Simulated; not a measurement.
**WSe2: single-point calculation**

- system: WSe2 (slab, 12 atoms in the cell)
- method: DFT, PBEsol, dispersion d3bj, plane waves, PAW, PAW set soft_1, no spin polarisation

Figures and captions count atoms from 1; the log counts them from 0 in places.

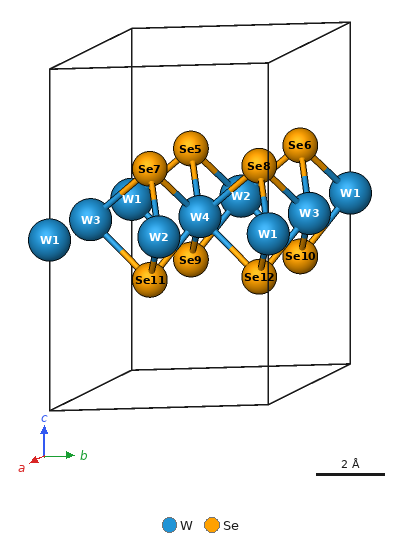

The input geometry (ball-and-stick view of the cell of the calculation, with the vacuum cut short, seen slightly off an axis; atoms are numbered from 1 in the order of the input). Near neighbours in the crystal (not all of them lie inside the picture): W has 6 Se at 2.54 Å; Se has 3 W at 2.54 Å.

The input:
```yaml
crystal:
  lattice:
    - [6.5715067598, 1.0e-10, 0.0]
    - [-3.28575338, 5.6910917951, 0.0]
    - [0.0, 0.0, 22.518709376]
  atoms:
    - { symbol: W, position: [0.0, 0.0, 0.2524280852] }
    - { symbol: W, position: [0.0, 0.5, 0.2524280852] }
    - { symbol: W, position: [0.5, 0.0, 0.2524280852] }
    - { symbol: W, position: [0.5, 0.5, 0.2524280852] }
    - { symbol: Se, position: [0.1666666667, 0.3333333333, 0.3272260969] }
    - { symbol: Se, position: [0.1666666667, 0.8333333333, 0.3272260969] }
    - { symbol: Se, position: [0.6666666667, 0.3333333333, 0.3272260969] }
    - { symbol: Se, position: [0.6666666667, 0.8333333333, 0.3272260969] }
    - { symbol: Se, position: [0.1666666667, 0.3333333333, 0.1776300734] }
    - { symbol: Se, position: [0.1666666667, 0.8333333333, 0.1776300734] }
    - { symbol: Se, position: [0.6666666667, 0.3333333333, 0.1776300734] }
    - { symbol: Se, position: [0.6666666667, 0.8333333333, 0.1776300734] }
kpoints:
  mp_grid: { grid: [6, 6, 1] }
hamiltonian:
  xc: pbesol
  pseudopotentials: { kind: paw, paw: { folder: soft_1 } }
  dispersion: d3bj
scf:
  occupations: { method: gaussian, width: 0.05 }
output:
  forces: true
  eigenvalues: true
efield:
  axis: 3
  dipole_correction: true
  ramp_width: 0.04
```

Run as:
```bash
dft run input.yaml --threads 2 --pin off --max-ram 6144MiB --backend cpu --events-out ev --progress --plain --runs-dir out
```

Output:
```
Warning: [file] the record states the generating functional pbe (its physics header spells it `PBE`), which answers neither for hamiltonian.xc's functional nor for the pbesol family's — results may be inconsistent (PPs are generated against a specific XC)
Warning: [file] the record states the generating functional pbe (its physics header spells it `PBE`), which answers neither for hamiltonian.xc's functional nor for the pbesol family's — results may be inconsistent (PPs are generated against a specific XC)
Engine: dft, x86_64-unknown-linux-gnu
Pseudopotentials: kind: paw
Pseudopotential: W, paw, valence charge 14, recommended cutoff 420 eV (normal), [file]
Pseudopotential: Se, paw, valence charge 16, recommended cutoff 420 eV (normal), [file]
Functional definition: PBEsol
  exchange = pbesol_x
  correlation = pbesol_c
Crystal: 12 atoms, lattice volume = 842.178 Å³
Basis set: ecut = 420 eV, 16347 PW (Γ), exchange–correlation on 90×90×320 points (8 copies of the dense FFT grid, shifted against one another)
Bands: 111, of which v1, the nominal top of the filled ones, is band 92 counted from 1 (91 counted from 0)
Symmetry: 24 space group operations
k-points: 7 of 36 (time reversal used)
Non-local potential: W, projectors of the file, l = 0: 3, l = 1: 2, l = 2: 2, l = 3: 1
Non-local potential: Se, projectors of the file, l = 0: 2, l = 1: 2, l = 2: 3, l = 3: 1
PAW form: soft (Blöchl's): semilocal exchange-correlation on the pseudo side does not see the compensation charge
PAW frozen core: W, regenerated for the run's functional, and the local potential with it (the file was generated under x = pbe(κ = 0.804, μ = 0.2195149727645171), c = pbe(β = 0.06672455060314922))
PAW frozen core: Se, regenerated for the run's functional, and the local potential with it (the file was generated under x = pbe(κ = 0.804, μ = 0.2195149727645171), c = pbe(β = 0.06672455060314922))
PAW one-centre angular grid: W, 590 points (default); XC on 64 Gauss nodes
PAW one-centre angular grid: Se, 590 points (default); XC on 64 Gauss nodes
Initial density: superposition of atomic densities (neutral atoms: chi_scale 0, normalization atom)
Initial wavefunctions: pseudopotential atomic-orbital guess
Functional: x = pbesol(κ = 0.804, μ = 0.12345679012345678), c = pbesol(β = 0.046)
iter 1 solved again at ethr=2.58e-3 eV; its pass at ethr=3.10e-3 eV (dr2=4.75e0 eV) is discarded
SCF iter   1: F=—  HF=-84435.823450 eV  |F-HF|=—  |Δ(HF+E_count)|=         —  Δρ=1.84e-2  dr2=4.77e0  ethr=2.58e-3  p=0.000 e·Å  D=3.47e-6 V/Å  ΔV_dip=-0.00 eV  dr2_dipole=4.45e-10  V_vac-E_F(+/−)=5.78/5.78 eV  ⟨swp⟩=1.3  Hψ=4079  notcnv=0
efield: sawtooth ramp at fractional position 0.7324 (placed from the atoms, in the widest stretch of the axis that holds none; the zero of the levels goes with the place), width 0.0400; the density the first Hamiltonian is built on has a dipole p = 0.000 e·Å; the dipole correction subtracts the counter field D = 3.47e-6 V/Å, which shifts the + side's vacuum level by -0.00 eV against the − side's; the planar-averaged density in the ramp window peaks in size at 8.7e-6 e/Å³
preconditioner: auto → Resta (q_TF=auto, 2.117 Å⁻¹)  ε∞=2.5  [insulator: Δε(μ)=1.582 eV  Ē_g=8.900 eV  σ=0.050 eV  W_gap=1.00  n_scr=134 (ndim 8)  ℏωp=10.9 eV  f_vac=0.687  D(μ)=0.00/eV (n_scr^D=0)  ε∞_Penn≈2.5  vacuum switching on, ρ_ref=5.7e-3 e/Å³]
SCF iter   2: F=—  HF=-84434.617250 eV  |F-HF|=—  |Δ(HF+E_count)|=    1.21e0  Δρ=9.87e-3  dr2=7.61e-1  ethr=2.58e-3  p=-0.000 e·Å  D=-6.02e-6 V/Å  ΔV_dip=0.00 eV  dr2_dipole=1.84e-9  V_vac-E_F(+/−)=4.76/4.76 eV  ⟨swp⟩=2.7  Hψ=1637  notcnv=0  defer=21
SCF iter   3: F=—  HF=-84434.547282 eV  |F-HF|=—  |Δ(HF+E_count)|=   7.00e-2  Δρ=5.75e-3  dr2=9.98e-1  ethr=4.13e-4  p=0.000 e·Å  D=3.12e-6 V/Å  ΔV_dip=-0.00 eV  dr2_dipole=8.32e-9  V_vac-E_F(+/−)=4.79/4.79 eV  ⟨swp⟩=3.3  Hψ=1284  notcnv=0  defer=90
SCF iter   4: F=—  HF=-84434.409043 eV  |F-HF|=—  |Δ(HF+E_count)|=   1.38e-1  Δρ=1.67e-3  dr2=2.77e-2  ethr=4.13e-4  p=-0.000 e·Å  D=-4.78e-6 V/Å  ΔV_dip=0.00 eV  dr2_dipole=3.30e-9  V_vac-E_F(+/−)=4.38/4.38 eV  ⟨swp⟩=2.0  Hψ=996  notcnv=0  defer=90
SCF iter   5: F=—  HF=-84434.409880 eV  |F-HF|=—  |Δ(HF+E_count)|=   8.37e-4  Δρ=3.30e-4  dr2=9.91e-4  ethr=1.50e-5  p=0.000 e·Å  D=6.36e-6 V/Å  ΔV_dip=-0.00 eV  dr2_dipole=1.09e-8  V_vac-E_F(+/−)=4.35/4.35 eV  ⟨swp⟩=2.3  Hψ=994  notcnv=0  defer=90
SCF iter   6: F=—  HF=-84434.410733 eV  |F-HF|=—  |Δ(HF+E_count)|=   8.54e-4  Δρ=1.14e-4  dr2=8.64e-5  ethr=5.39e-7  p=-0.000 e·Å  D=-2.37e-5 V/Å  ΔV_dip=0.00 eV  dr2_dipole=2.04e-7  V_vac-E_F(+/−)=4.32/4.31 eV  ⟨swp⟩=2.7  Hψ=1319  notcnv=0  defer=90
SCF iter   7: F=—  HF=-84434.410610 eV  |F-HF|=—  |Δ(HF+E_count)|=   1.24e-4  Δρ=2.32e-5  dr2=1.72e-5  ethr=4.69e-8  p=0.000 e·Å  D=1.02e-4 V/Å  ΔV_dip=-0.00 eV  dr2_dipole=3.56e-6  V_vac-E_F(+/−)=4.30/4.31 eV  ⟨swp⟩=2.1  Hψ=1278  notcnv=0  defer=90
SCF iter   8: F=—  HF=-84434.410614 eV  |F-HF|=—  |Δ(HF+E_count)|=   4.02e-6  Δρ=2.23e-5  dr2=4.14e-5  ethr=9.37e-9  p=-0.001 e·Å  D=-1.70e-4 V/Å  ΔV_dip=0.00 eV  dr2_dipole=1.04e-5  V_vac-E_F(+/−)=4.31/4.30 eV  ⟨swp⟩=2.9  Hψ=1262  notcnv=0  defer=90  recentre
SCF iter   9: F=—  HF=-84434.410610 eV  |F-HF|=—  |Δ(HF+E_count)|=   4.06e-6  Δρ=8.01e-6  dr2=1.55e-6  ethr=9.37e-9  p=0.000 e·Å  D=3.17e-5 V/Å  ΔV_dip=-0.00 eV  dr2_dipole=3.06e-7  V_vac-E_F(+/−)=4.30/4.30 eV  ⟨swp⟩=2.0  Hψ=871  notcnv=0  defer=90
SCF iter  10: F=-84434.410610 eV  HF=-84434.410610 eV  |F-HF|=6.34e-8  |Δ(HF+E_count)|=   6.01e-7  Δρ=1.37e-6  dr2=3.16e-8  ethr=5.43e-11  p=0.000 e·Å  D=4.08e-6 V/Å  ΔV_dip=-0.00 eV  dr2_dipole=2.56e-9  V_vac-E_F(+/−)=4.30/4.30 eV  ⟨swp⟩=13.4  Hψ=4321  notcnv=0
SCF 1 converged in 10 iterations: F = -84434.410610 eV  dr2 = 3.16e-8
  greatest PAW one-centre occupation: 1.000 electrons in one spin orbital (limit 2), on the Se atom at site 11 (counted from 0), in its partial waves of l = 2
```

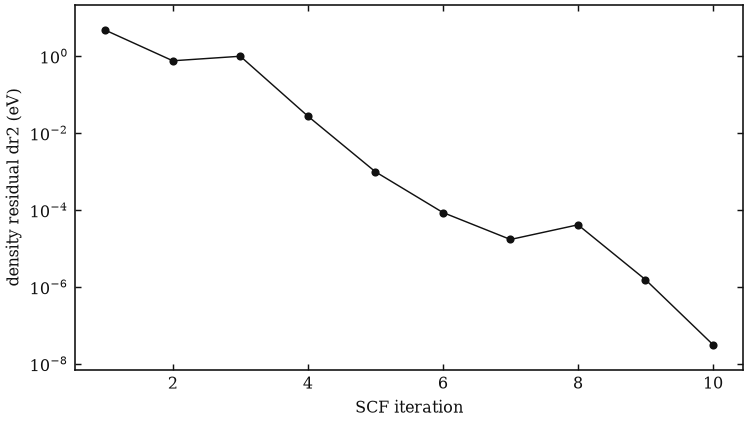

Convergence of the self-consistent field: density residual dr2 against the SCF iteration. The residual comes down, with one marked jump up, by a factor of about 2.5, at step 8.

```
SCF converged after 10 iterations
Free energy (F): -84434.410610 eV
Harris-Foulkes:  -84434.410610 eV  (|F-HF|=6.34e-8)
Internal energy: -84434.410610 eV  (E = F + TS)
E sigma→0 (E₀):  -84434.410610 eV
Fermi energy:    0.683843 eV
Dipole field:    D = -0.000029 V/Å  (p = -0.000135 e·Å, saw-weighted, corrected)
Work function:   Φ+ = 4.3036 eV   Φ− = 4.3029 eV
Levels:          The Fermi level and band energies are counted from a zero that moves with the ramp; work functions are not
--- Per-component energies (eV) ---
  E_band       = -5716.407237
  E_kinetic    = 2575.652980
  E_local      = -205417.723700  (includes V_loc(G=0)·N_el)
  E_nonlocal   = -2911.382142
  E_hartree    = 101927.699368
  E_xc         = -1741.043529
  E_vxc        = -1648.351602  (∫ρ·V_xc dr)
  E_paw        = -50494.644615  (= ΣΔE_a)
  E_vpaw       = -2169.972186  (= ΣTr[D̂ρ^β])
  E_aug_tail   = -0.002443  (compensation charges beyond the density's cutoff)
  E_efield     = 0.000000  (sawtooth field / dipole correction)
  E_vefield    = 0.000000  (∫n·V_field dr)
  E_ewald      = 71621.484791
  E_disp       = -3.406366  (pairwise vdW)
  E_core_change = 8.955046  (= ΣΔE_core)
  E_smearing   = -0.000000  (= −TS)
  E_closure    = 0.000000  (closes the sum)
  Σ components = -84434.410610   (vs F -84434.410610, Δ=0.00e0)
--- Forces (eV/Å), atoms counted from 1 ---
  atom   1  W      0.00000000     0.00000000     0.00001887
  atom   2  W      0.00000000     0.00000000     0.00001887
  atom   3  W      0.00000000     0.00000000     0.00001887
  atom   4  W      0.00000000     0.00000000     0.00001887
  atom   5  Se    -0.00000000    -0.00000000    -0.36816366
  atom   6  Se    -0.00000000    -0.00000000    -0.36816366
  atom   7  Se    -0.00000000    -0.00000000    -0.36816366
  atom   8  Se    -0.00000000    -0.00000000    -0.36816366
  atom   9  Se    -0.00000000    -0.00000000     0.36815269
  atom  10  Se    -0.00000000    -0.00000000     0.36815269
  atom  11  Se    -0.00000000    -0.00000000     0.36815269
  atom  12  Se    -0.00000000    -0.00000000     0.36815269
  max |Σ_I F_I| component: 3.16e-5 eV/Å
--- Band table (eV; the first three rows and the last of 7) ---
  k-point 0: bands = ["-74.0885", "-74.0781", "-74.0781", "-74.0781", "-47.6872", "-47.6872", "-47.6872", "-47.6869", "-47.6869", "-47.6864", "-47.6864", "-47.6862", "-47.6862", "-47.6862", "-47.6823", "-47.6823", "-47.6823", "-47.6819", "-47.6819", "-47.6819", "-47.6567", "-47.6567", "-47.6567", "-47.6560", "-47.6560", "-47.6560", "-47.6560", "-47.6560", "-47.6560", "-47.6552", "-47.6552", "-47.6545", "-47.6545", "-47.6545", "-47.6541", "-47.6541", "-47.6424", "-47.6404", "-47.6403", "-47.6403", "-47.6403", "-47.6381", "-47.6381", "-47.6381", "-38.4348", "-38.4348", "-38.4348", "-38.3421", "-38.2931", "-38.2931", "-38.2931", "-38.2540", "-38.2540", "-38.2540", "-38.1984", "-38.1984", "-14.9507", "-13.7067", "-12.9212", "-12.9212", "-12.9212", "-12.7126", "-12.7126", "-12.7126", "-6.5288", "-6.5288", "-6.5288", "-6.3896", "-5.3087", "-5.3087", "-5.3087", "-4.3373", "-4.3373", "-4.3373", "-3.0959", "-3.0959", "-3.0959", "-2.4335", "-2.4335", "-2.3874", "-2.3360", "-2.3360", "-2.3360", "-1.2997", "-1.2997", "-1.1558", "-1.1558", "-1.1558", "-0.9937", "-0.9937", "-0.9937", "-0.5605", "2.3379", "2.3379", "2.3379", "2.6589", "2.6589", "2.6589", "2.8557", "2.8557", "3.0178", "3.0178", "3.5600", "3.5600", "3.5600", "4.1942", "4.2546", "4.2546", "4.2546", "4.2795", "4.2795"]
  k-point 1: bands = ["-74.0878", "-74.0788", "-74.0781", "-74.0781", "-47.6872", "-47.6870", "-47.6870", "-47.6869", "-47.6866", "-47.6864", "-47.6862", "-47.6861", "-47.6860", "-47.6860", "-47.6826", "-47.6825", "-47.6825", "-47.6822", "-47.6822", "-47.6822", "-47.6566", "-47.6566", "-47.6565", "-47.6564", "-47.6564", "-47.6560", "-47.6559", "-47.6556", "-47.6556", "-47.6552", "-47.6552", "-47.6546", "-47.6546", "-47.6545", "-47.6542", "-47.6541", "-47.6423", "-47.6405", "-47.6404", "-47.6404", "-47.6403", "-47.6383", "-47.6381", "-47.6381", "-38.4262", "-38.4262", "-38.4193", "-38.3389", "-38.2964", "-38.2931", "-38.2931", "-38.2629", "-38.2629", "-38.2503", "-38.2145", "-38.2021", "-14.8452", "-13.6527", "-13.1079", "-12.9317", "-12.9317", "-12.7968", "-12.7110", "-12.7110", "-6.3621", "-6.3621", "-6.2614", "-6.2531", "-5.2663", "-5.2663", "-5.0957", "-4.3797", "-4.3070", "-4.3070", "-3.2123", "-3.2123", "-3.0088", "-2.7534", "-2.6092", "-2.3304", "-2.2910", "-2.2873", "-2.2873", "-1.8586", "-1.8586", "-1.4793", "-1.3088", "-1.2818", "-1.0640", "-0.7317", "-0.7317", "-0.5850", "2.2596", "2.2596", "2.2661", "2.3806", "2.5504", "2.6045", "2.6624", "2.6624", "2.8802", "3.0368", "3.4422", "3.6055", "3.6055", "3.9631", "3.9631", "4.2398", "4.5396", "4.6211", "4.6211"]
  k-point 2: bands = ["-74.0859", "-74.0807", "-74.0781", "-74.0781", "-47.6870", "-47.6867", "-47.6866", "-47.6864", "-47.6864", "-47.6864", "-47.6857", "-47.6855", "-47.6855", "-47.6853", "-47.6834", "-47.6831", "-47.6829", "-47.6829", "-47.6828", "-47.6828", "-47.6566", "-47.6566", "-47.6564", "-47.6564", "-47.6561", "-47.6558", "-47.6558", "-47.6554", "-47.6554", "-47.6554", "-47.6554", "-47.6548", "-47.6548", "-47.6547", "-47.6544", "-47.6542", "-47.6419", "-47.6409", "-47.6404", "-47.6404", "-47.6399", "-47.6387", "-47.6381", "-47.6381", "-38.4052", "-38.4052", "-38.3766", "-38.3299", "-38.3054", "-38.2931", "-38.2931", "-38.2844", "-38.2844", "-38.2585", "-38.2402", "-38.2124", "-14.5425", "-13.5606", "-13.4984", "-13.0097", "-12.9523", "-12.9523", "-12.7080", "-12.7080", "-5.9477", "-5.9477", "-5.8741", "-5.6185", "-5.1649", "-5.1649", "-4.5784", "-4.5296", "-4.2350", "-4.2350", "-3.5238", "-3.4677", "-3.4677", "-3.1197", "-2.8198", "-2.8198", "-2.7557", "-2.1614", "-2.1614", "-2.1356", "-2.0457", "-1.8987", "-1.4594", "-1.4036", "-1.2920", "-0.7446", "-0.6542", "-0.6542", "1.9430", "1.9862", "2.0419", "2.0419", "2.1881", "2.4023", "2.5713", "2.7038", "2.7038", "3.0428", "3.0428", "3.0883", "3.4394", "4.1031", "4.2512", "4.2512", "5.0049", "5.2304", "5.4366"]
  k-point 6: bands = ["-74.0820", "-74.0820", "-74.0820", "-74.0768", "-47.6866", "-47.6866", "-47.6866", "-47.6862", "-47.6862", "-47.6862", "-47.6850", "-47.6843", "-47.6843", "-47.6843", "-47.6839", "-47.6839", "-47.6839", "-47.6839", "-47.6838", "-47.6836", "-47.6571", "-47.6563", "-47.6560", "-47.6560", "-47.6560", "-47.6556", "-47.6556", "-47.6556", "-47.6554", "-47.6554", "-47.6554", "-47.6553", "-47.6551", "-47.6545", "-47.6545", "-47.6545", "-47.6411", "-47.6411", "-47.6411", "-47.6402", "-47.6390", "-47.6390", "-47.6390", "-47.6379", "-38.3761", "-38.3502", "-38.3362", "-38.3362", "-38.3362", "-38.3116", "-38.3116", "-38.3116", "-38.2870", "-38.2445", "-38.2445", "-38.2445", "-13.8382", "-13.8382", "-13.8382", "-13.1422", "-13.1422", "-13.1422", "-12.6207", "-12.5327", "-5.5541", "-5.4315", "-5.1273", "-5.1273", "-5.1273", "-4.6550", "-4.6550", "-4.6550", "-4.5374", "-3.8708", "-3.8501", "-3.8501", "-3.8501", "-3.4734", "-3.3216", "-3.3216", "-3.3216", "-2.5246", "-2.1259", "-2.1259", "-2.1259", "-1.4571", "-1.4571", "-1.4571", "-0.9353", "-0.9353", "-0.9353", "-0.1399", "1.5092", "1.5092", "1.5092", "1.5266", "2.3381", "2.3381", "2.3381", "2.4405", "2.4405", "2.4405", "2.6174", "3.3946", "4.0935", "4.0935", "4.0935", "4.8602", "5.5879", "5.9758", "5.9758"]
```

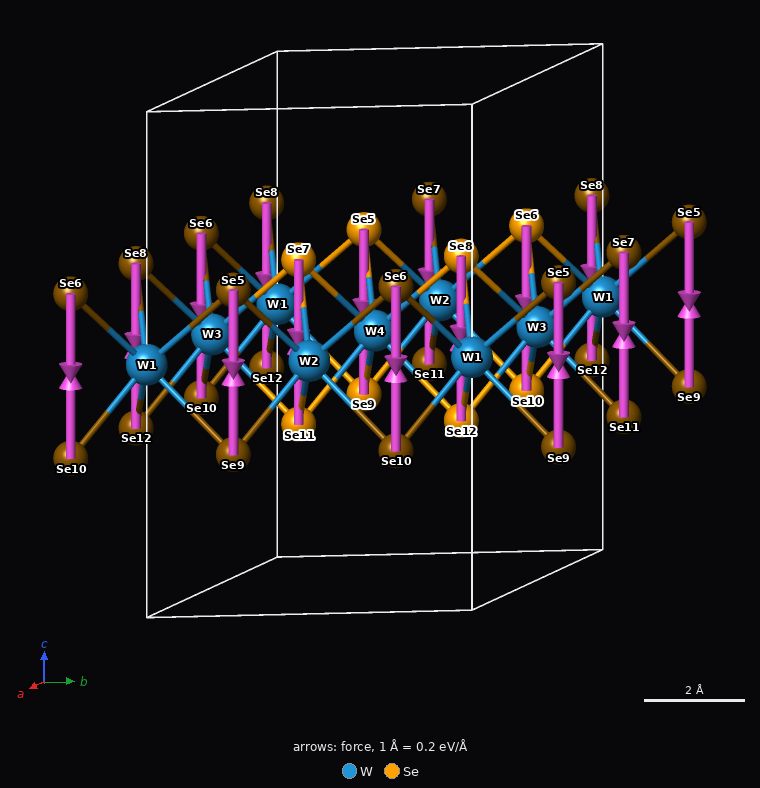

Forces on the atoms as pink arrows (ball-and-stick view of the cell of the calculation, with the vacuum cut short, seen slightly off an axis; neighbours outside the cell are drawn fainter; atoms are numbered from 1 in the order of the input). The largest act on all 8 Se atoms (0.37 eV/Å). The geometry is not a stationary point of this energy.

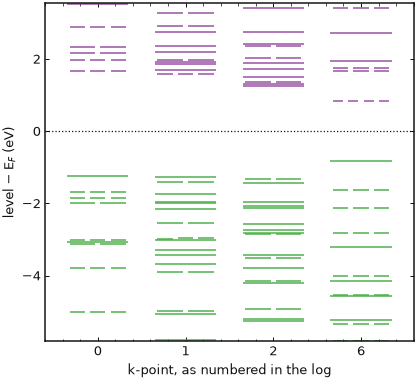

Kohn–Sham levels near the Fermi level (dotted) at the few k-points that the log prints; levels within 0.02 eV of each other stand side by side. Among these points the highest filled and lowest empty levels are 1.65 eV apart, which is the gap on the mesh.

Key numbers:

```csv
quantity,value
outcome,converged
electrons treated,184
free energy,−84434.4106 eV
Fermi energy,0.684 eV
gap on the k-point mesh,1.65 eV
largest force (length of the vector),0.368 eV/Å
hardware,"2 threads of AMD EPYC (Zen 5), 32 GiB of memory available, shared host"
wall time,12 s (CPU time 23 s)
peak memory,1.6 GiB
```

Settings chosen away from the usual ones: hamiltonian.xc set to pbesol (from pbe); basis.ecutwfc removed. The program warns: the PAW datasets were made with another functional. Spin–orbit coupling is left out, which matters for W.
